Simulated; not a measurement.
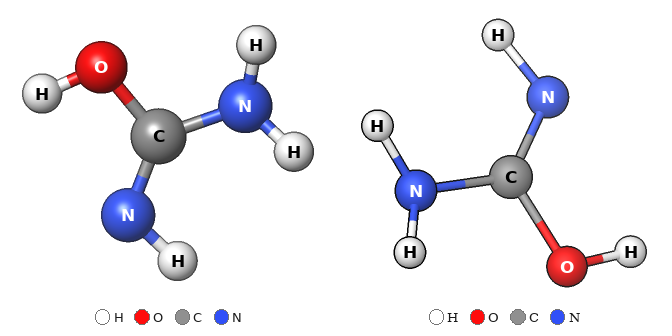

Both panels show the same species.

Computed geometry: PBE0-D4/def2-TZVP optimisation.

What is the molecular formula?

Answer. CH4N2O, 8 atoms: 1 carbon, 4 hydrogen, 2 nitrogen and 1 oxygen.

How many bonds of each kind are drawn?

Answer. 3 N–H, 2 C–N, 1 O–H, 1 C–O. Sticks follow a distance rule.

More results for the same structure follow; atom numbers are the same in all pictures, views and colours differ.

**Shape**

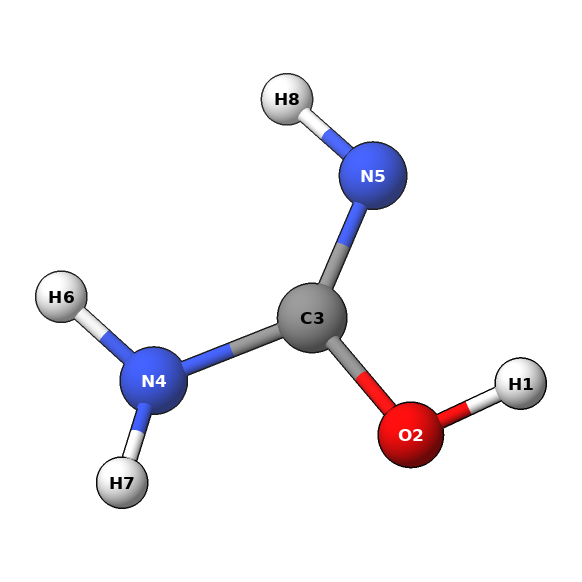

Numbered structure.

Give the bond lengths.

```json
{"bond": "H1–O2", "length (Å)": "0.965"}
{"bond": "O2–C3", "length (Å)": "1.347"}
{"bond": "C3–N4", "length (Å)": "1.368"}
{"bond": "C3–N5", "length (Å)": "1.268"}
{"bond": "N4–H6", "length (Å)": "1.004"}
{"bond": "N4–H7", "length (Å)": "1.006"}
{"bond": "N5–H8", "length (Å)": "1.013"}
```

**Electronic properties**

Properties computed with RKS PBE0-D4/def2-TZVPP.

Estimate the dispersion correction.

Answer. −8.8 kJ/mol.

Estimate the HOMO–LUMO gap.

Answer. 7.84 eV.

Give the HOMO energy (Kohn–Sham orbital) at this level.

Answer. −7.11 eV.

**Dipole moment**

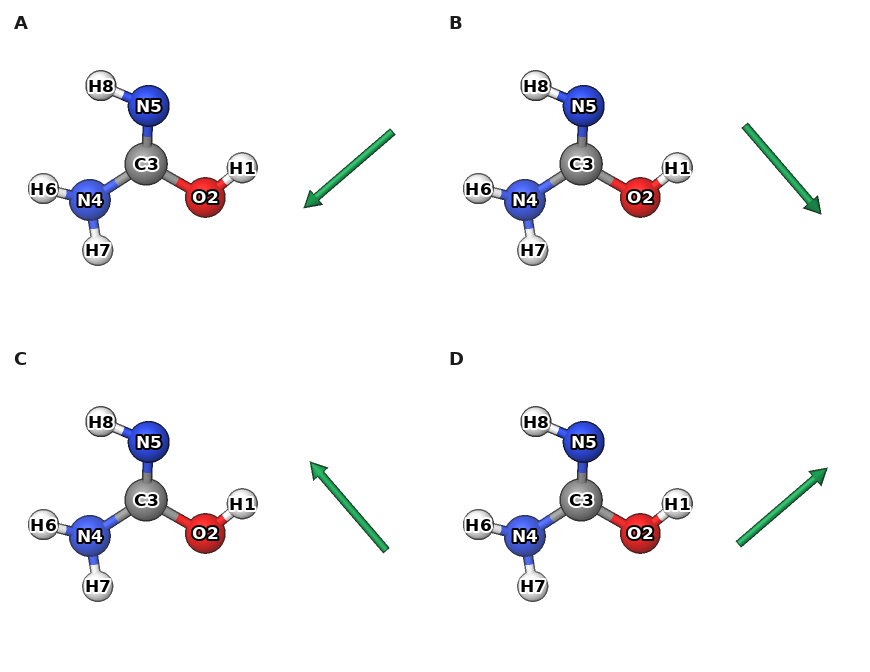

The same molecule four times, each with an arrow. Properties computed with RKS PBE0-D4/def2-TZVP.

Which arrow points along the dipole moment, from the negative to the positive end?

Answer. A. The dipole moment is 2.44 D; it points from the side of H1 to the side of H6, H7 (the outermost atoms at the two ends).

**Thermal motion**

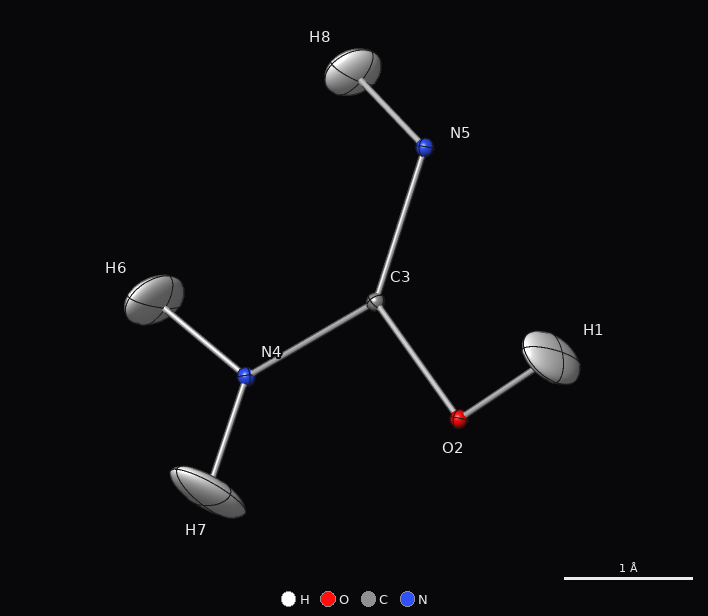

Displacement ellipsoids at the 50 % level, from the internal vibrations of the free molecule (harmonic, no overall translation or rotation; no half-axis is drawn under 0.075 Å). Vibrations computed with RKS PBE0-D4/def2-TZVP. Temperature: 600 K.

Which atom moves most?

Answer. H6, with U_eq = 0.0358 Å².

Does H6 move more along its bond or across it?

Answer. Across it: the root-mean-square amplitude is 0.074 Å along the bond and up to 0.284 Å across, since bending and torsion are softer than stretching.

List U_eq and the three principal root-mean-square amplitudes for each kind of atom.

```
atom  U_eq (Å²)   rms amplitudes (Å)
  H1     0.0257  0.072, 0.140, 0.229
  O2    0.00098  0.023, 0.032, 0.037
  C3     0.0015  0.033, 0.035, 0.046
  N4     0.0012  0.030, 0.035, 0.040
  N5     0.0010  0.022, 0.035, 0.036
  H6     0.0358  0.073, 0.147, 0.284
  H7     0.0346  0.073, 0.148, 0.277
  H8     0.0198  0.074, 0.147, 0.180
```

Wall time of the runs with 8 atoms in the input: PBE0-D4/def2-TZVPP, 1.1 s; PBE0-D4/def2-TZVP relaxation, 12 s; PBE0-D4/def2-TZVP vibrational analysis, 41 s. They ran on 4 threads (processor not recorded). Each time covers all that its run computed. The program was a development build.
